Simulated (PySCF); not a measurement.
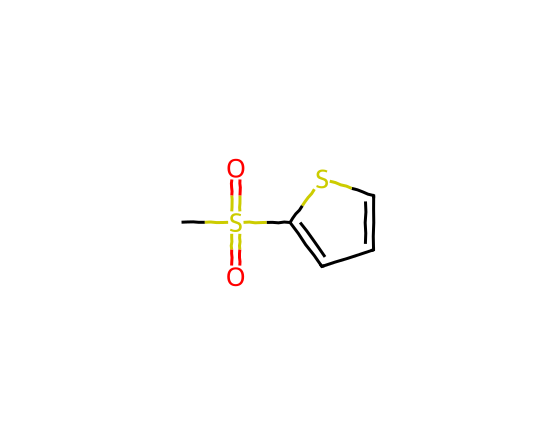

A structural formula.

Transcribe the drawing into SMILES.

CS(=O)(=O)c1cccs1

Give the formula, hydrogens included.

C5H6O2S2.

An optimisation with GFN2-xTB gave a structure of which point group?

C1. Other conformers may differ.

The parts below concern this one geometry. Atoms keep their numbers from picture to picture. Computed geometry: GFN2-xTB optimisation. No frequency run is at hand to confirm it as a minimum.

Geometry

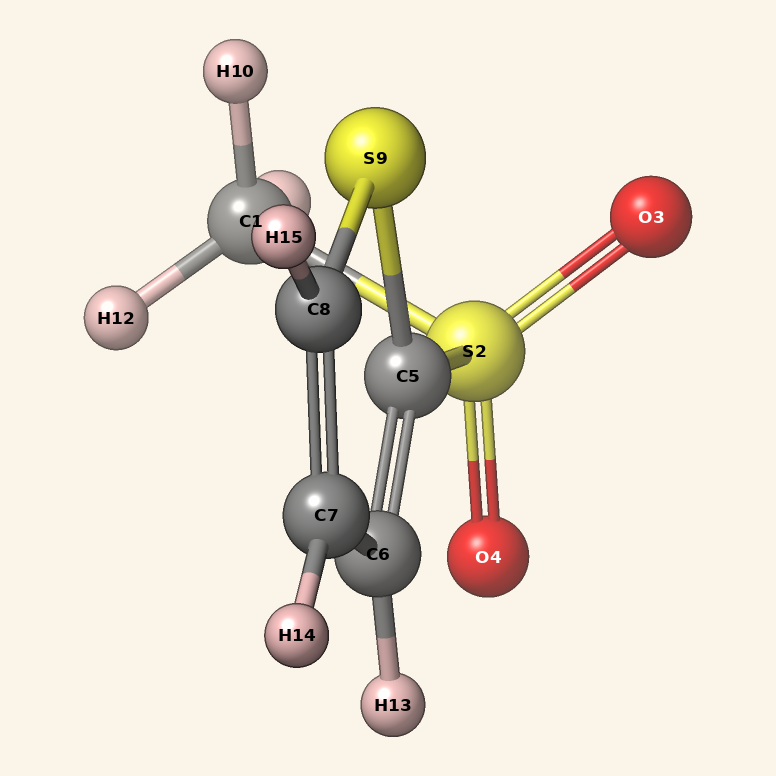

S2 lies behind C5. The molecule seen a little off the C5–S2 bond, C5 in front. Distant atoms are faded towards the background colour. No frequency run is at hand to confirm it as a minimum.

What is the torsion angle S9–C5–S2–O3? The sign is positive where the front bond must turn clockwise to cover the back bond.

51°, synclinal (gauche).

Quadrupole coupling

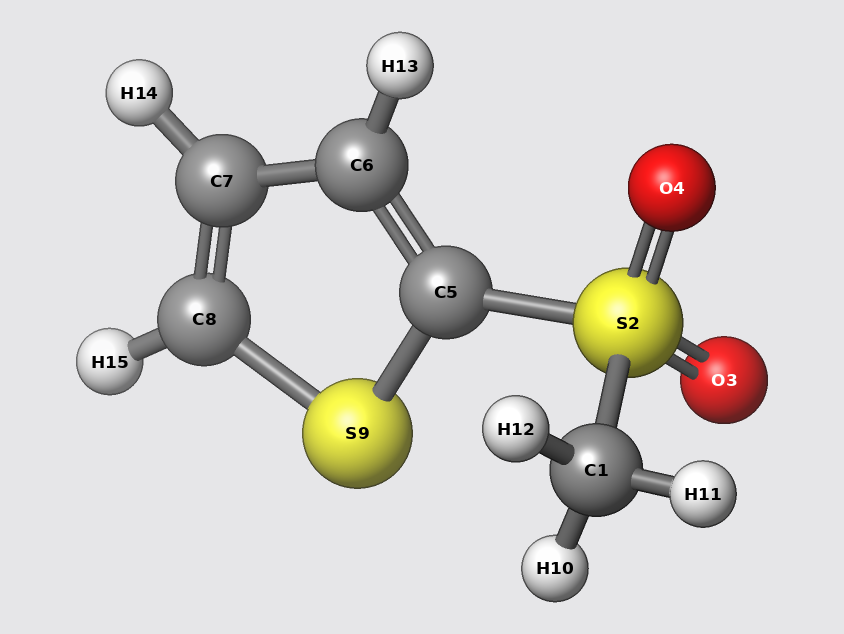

No frequency run is at hand to confirm it as a minimum. Electric field gradients from the ground-state density, PBE0/pcSseg-1 (PySCF 2.14.0), non-relativistic apart from any core potentials.

Give the largest field-gradient component, the quadrupole coupling constant and the asymmetry for 33S at S2 (Q = −67.81 mb), 17O at O3 (Q = −25.6 mb), 17O at O4 (Q = −25.6 mb), 33S at S9 (Q = −67.81 mb).

| atom | V_zz (a.u.) | e²qQ/h (MHz) | η |
| --- | --- | --- | --- |
| S2 | 0.313 | −4.99 | 0.91 |
| O3 | 1.332 | −8.01 | 0.14 |
| O4 | 1.347 | −8.10 | 0.10 |
| S9 | 1.887 | −30.1 | 0.55 |

Dipole moment

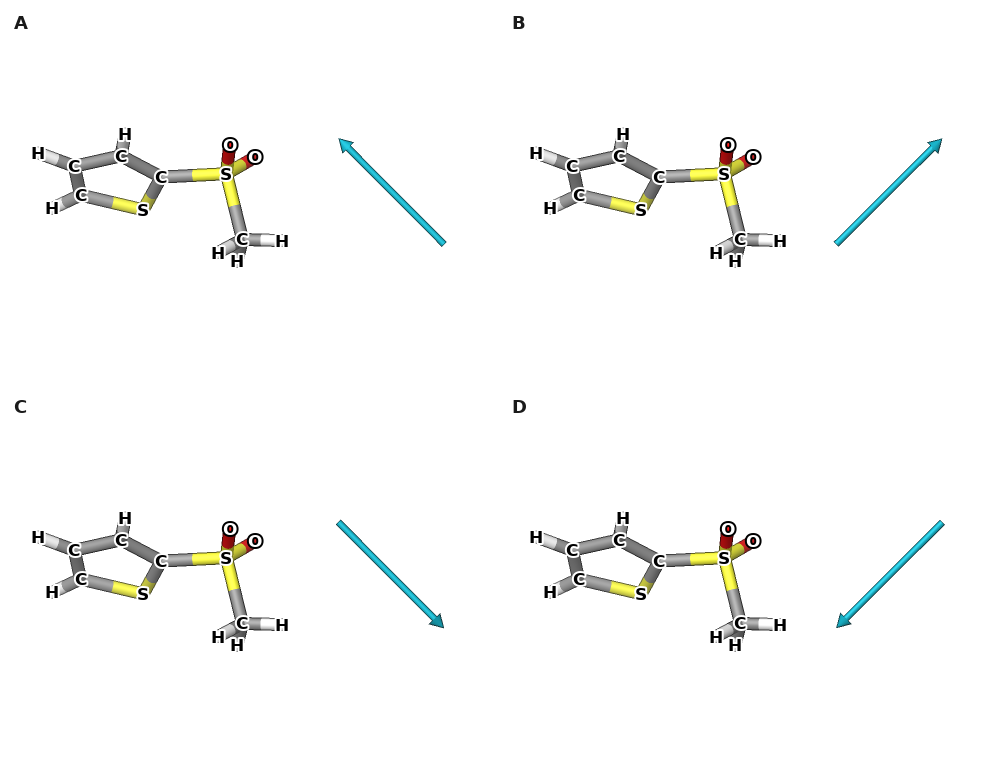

The same molecule four times, each with an arrow. No frequency run is at hand to confirm it as a minimum. Level of theory: PBE0/pcSseg-1, gas phase (PySCF 2.14.0).

Which arrow points along the dipole moment, from the negative to the positive end?

D. The dipole moment is 4.94 D.

Ring current

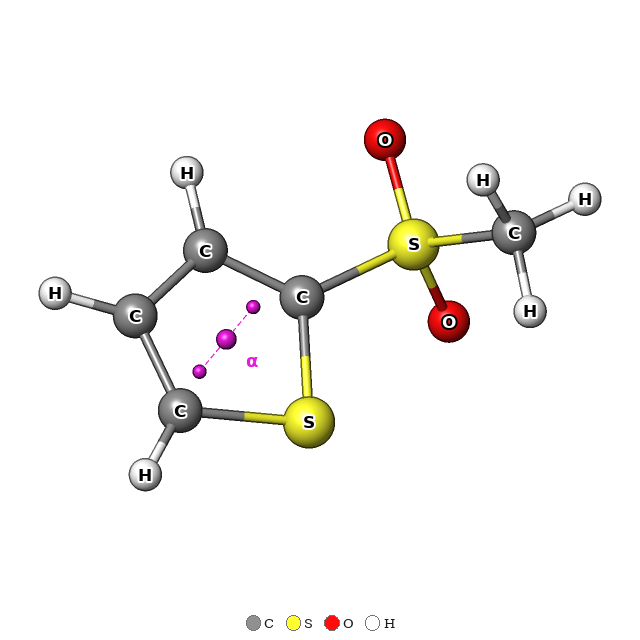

The small points mark where nucleus-independent chemical shifts (NICS) were computed: at the centre of each lettered ring and 1 Å above and below it. No frequency run is at hand to confirm it as a minimum. Level of theory: GIAO PBE0/pcSseg-1 NMR shielding, non-relativistic, gas phase (PySCF 2.14.0).

Give NICS(0), NICS(1) and the out-of-plane component NICS(1)zz for each ring (means of the two sides).

```tsv
ring	members	NICS(0)	NICS(1)	NICS(1)zz
α	C4S	−12.8	−11.3	−26.1
```

Values in ppm.

What do the values say about the ring currents?

Ring α: diatropic, as in an aromatic ring. NICS is one index among several.

NMR shielding

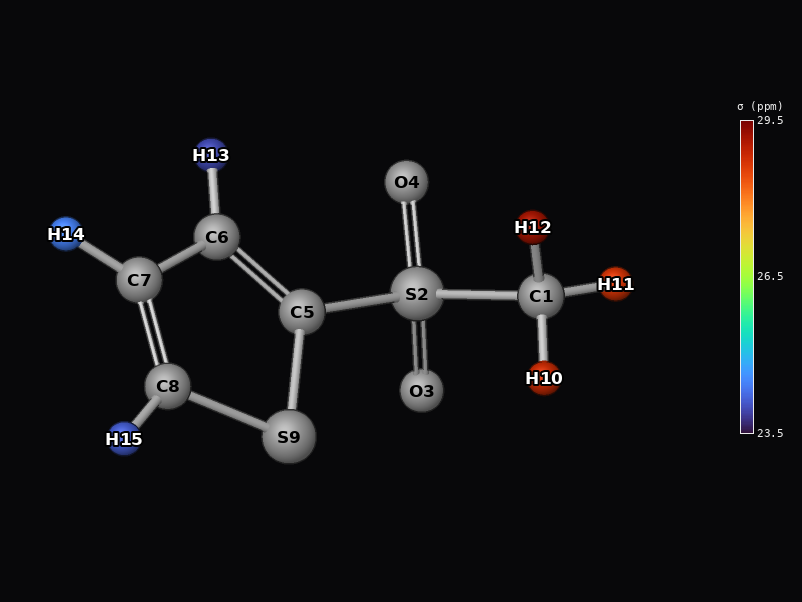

Atoms are coloured by their isotropic NMR shieldings (H only, the others grey). No frequency run is at hand to confirm it as a minimum. Level of theory: GIAO PBE0/pcSseg-1 NMR shielding, non-relativistic, gas phase (PySCF 2.14.0).

Which H atom is the most shielded (lowest chemical shift)?

H12 (29.13 ppm).

Which H atom is the least shielded (highest chemical shift)?

H13 (23.98 ppm).

How wide is the range of H shifts?

5.15 ppm.

List the isotropic NMR shieldings of the H atoms.

```json
{"atom": "H10", "σ (ppm)": "28.82"}
{"atom": "H11", "σ (ppm)": "28.68"}
{"atom": "H12", "σ (ppm)": "29.13"}
{"atom": "H13", "σ (ppm)": "23.98"}
{"atom": "H14", "σ (ppm)": "24.48"}
{"atom": "H15", "σ (ppm)": "24.14"}
```

Timing: the PBE0/pcSseg-1 NMR shielding run behind this (15 atoms in its input) took 37 s of wall time on one thread (processor not recorded).
